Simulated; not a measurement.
# Calculations on BH₃F

### Relaxation

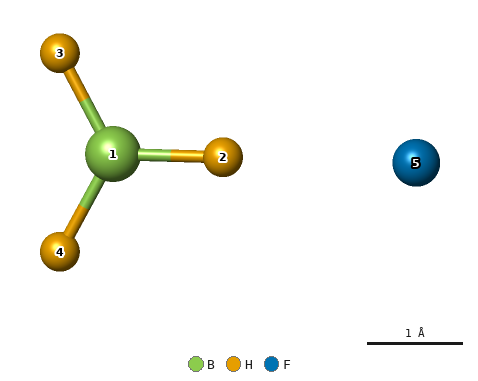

This is the input geometry for a relaxation of BH3F (multiplicity 2). A ball-and-stick model, seen at a tilt.

The run was meant to prepare an end point of a later path (reaction) calculation, from a guessed geometry; whether the relaxed structure still is that end point isn't judged here.

All numbers below come from UKS r2SCAN-D4/6-31G* in the program.

Input
```yaml
crystal:
  periodic: [false, false, false]
  atoms:
    - { symbol: B, position_ang: [0.0, 0.0, -0.087583] }
    - { symbol: H, position_ang: [0.0, 0.0, 1.112162] }
    - { symbol: H, position_ang: [1.050783, 0.0, -0.667896] }
    - { symbol: H, position_ang: [-1.050783, 0.0, -0.667896] }
    - { symbol: F, position_ang: [0.0, 0.0, 3.221213] }
magnetization:
  spin_polarized: true
  initial_magnetization: 1
basis:
  gaussian: { orbitals: "6-31G*" }
hamiltonian:
  xc: r2scan
  dispersion: d4
relax:
  f_tol: 0.03
  max_steps: 50
output:
  orbitals: {}
```

Launched with:
```bash
dft run input.yaml --threads 1 --pin off --max-ram 2048MiB --backend cpu --events-out ev --progress --plain --runs-dir out
```

Q: Predict the outcome.

A: The energy falls by 0.985 eV in 11 geometry steps. Largest force component: 0.49 eV/Å at the start, 0.0079 eV/Å at the end. H2 moves most after the best rigid fit: 0.66 Å. By element the largest moves are H 0.66 Å, F 0.49 Å, B 0.12 Å. Some distances before and after: H2–F5 2.109 → 0.955 Å, B1–H2 1.200 → 1.985 Å, B1–H3 1.200 → 1.190 Å. New bonds form, among them: H2–F5 (2.11 → 0.96 Å). Bonds break, among them: B1–H2 (1.20 → 1.99 Å). Among the angles between lasting bonds that change: H3–B1–H4 122.2° → 132.3°. The run took 8.1 s on 1 thread of AMD EPYC 9R45 96-Core Processor (Zen 5), on a shared host, peak memory 0.15 GiB.

Final geometry:

```xyz
5

B     0.0000    0.0000   -0.2109
H     0.0000    0.0000    1.7744
H     1.0884    0.0000   -0.6915
H    -1.0884    0.0000   -0.6915
F     0.0000    0.0000    2.7294
```

After the run, drawn alike:

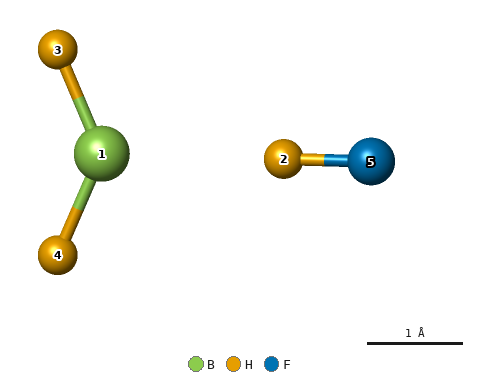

### Relaxation

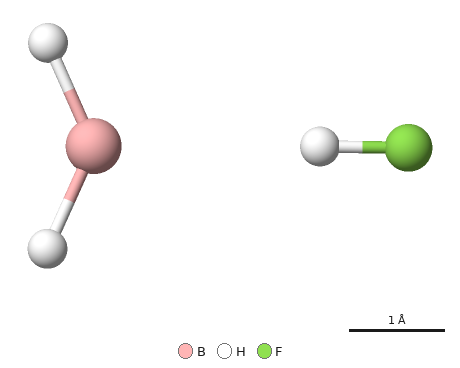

Starting structure of BH$_{3}$F (multiplicity 2). The picture is a ball-and-stick view, seen face on.

The run was meant to prepare an end point of a later path (reaction) calculation, from a guessed geometry; whether the relaxed structure still is that end point isn't judged here.

Level of theory: UKS r2SCAN-D4/6-31G* in the program.

Input file:
```yaml
crystal:
  periodic: [false, false, false]
  atoms:
    - { symbol: B, position_ang: [0.001417, 1.4e-05, -0.365554] }
    - { symbol: H, position_ang: [-0.006062, 0.00013, 2.019776] }
    - { symbol: H, position_ang: [1.091162, -2.3e-05, -0.850574] }
    - { symbol: H, position_ang: [-1.089771, -2.3e-05, -0.846778] }
    - { symbol: F, position_ang: [0.003254, -9.9e-05, 2.95313] }
magnetization:
  spin_polarized: true
  initial_magnetization: 1
basis:
  gaussian: { orbitals: "6-31G*" }
hamiltonian:
  xc: r2scan
  dispersion: d4
relax:
  f_tol: 0.03
  max_steps: 50
```

Command:
```bash
dft run input.yaml --threads 1 --pin off --max-ram 2048MiB --backend cpu --events-out ev --progress --plain --runs-dir out
```

> Predict the outcome.

The energy falls by 2.204 eV in 33 accepted moves (36 points after the start). The largest force component goes from 0.54 to 0.013 eV/Å. The line search rejected the trial steps at points 2, 8, 18 of the run, counted from 0. The forces were under the threshold at step 4 (counted from 0), but the run went on from there. The atom that moves furthest after the best rigid fit is H2 (1.75 Å). By element the largest moves are H 1.75 Å, F 1.45 Å, B 0.97 Å. Some distances before and after: B1–F5 3.319 → 1.346 Å, H2–F5 0.933 → 2.199 Å, B1–H2 2.385 → 1.291 Å, B1–H3 1.193 → 1.291 Å. New bonds form, among them: B1–F5 (3.32 → 1.35 Å), B1–H2 (2.39 → 1.29 Å). Bonds break, among them: H2–F5 (0.93 → 2.20 Å). Among the angles between lasting bonds that change: H3–B1–H4 132.2° → 116.2°.

Final geometry:

```xyz
5

B    -0.1752   -0.0854    0.5853
H     0.4895    1.0171    0.6876
H     1.0180   -0.0835    0.0923
H    -1.0718   -0.0917   -0.2041
F    -0.2605   -0.7566    1.7489
```

The end point in the same view:

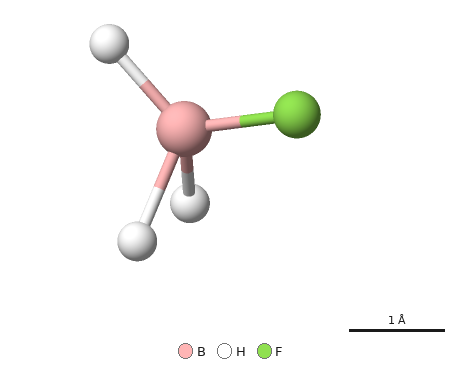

Limits of the set-up: the start holds two separate molecules, 2.4 Å apart at their closest, whose relative position is a soft coordinate.

### Path

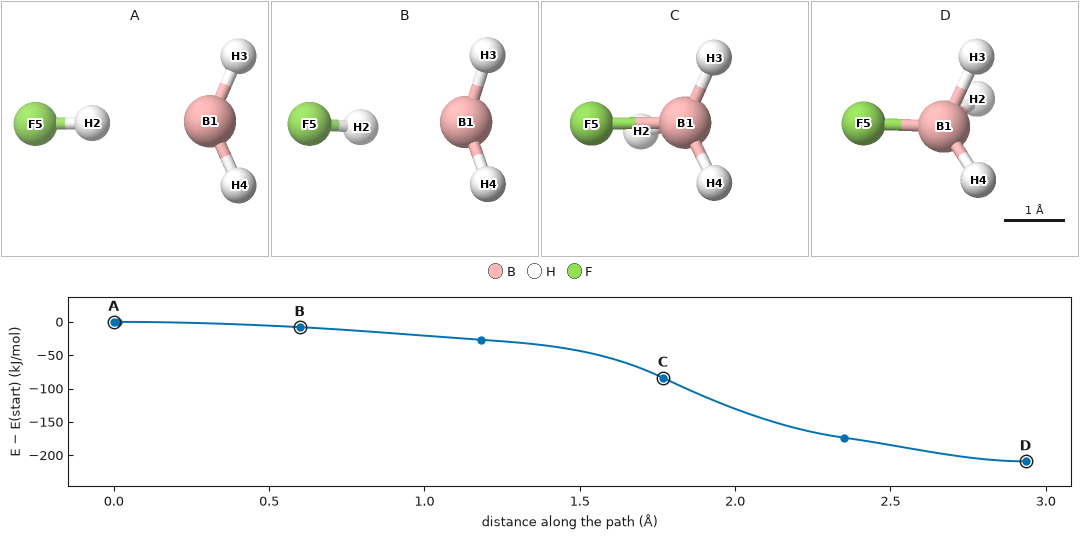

A nudged-elastic-band calculation for BH3F (multiplicity 2). Images are numbered from 0 (start) to 6 (end). Frames A to D are images 0, 2, 4, 6. The picture is a ball-and-stick view, seen face on.

Computed with UKS r2SCAN-D4/6-31G* in the program. Settings: 5 movable images; climbing image; force threshold 0.03 eV/Å; iteration limit 60; starting path through a guess of the saddle point.

Read off the barrier and say what moves.

No barrier shows: the energy is highest at the start, and the end lies 209.1 kJ/mol below the start. Breaking: H2–F5 (0.96 → 2.20 Å). Forming: B1–F5 (2.94 → 1.35 Å), B1–H2 (1.99 → 1.29 Å). The band converged in 15 iterations. The largest component of the band force went from 6.1 to 0.025 eV/Å.

The run took 38 s on 1 thread of AMD EPYC 9R45 96-Core Processor (Zen 5), on a shared host, peak memory 0.14 GiB.
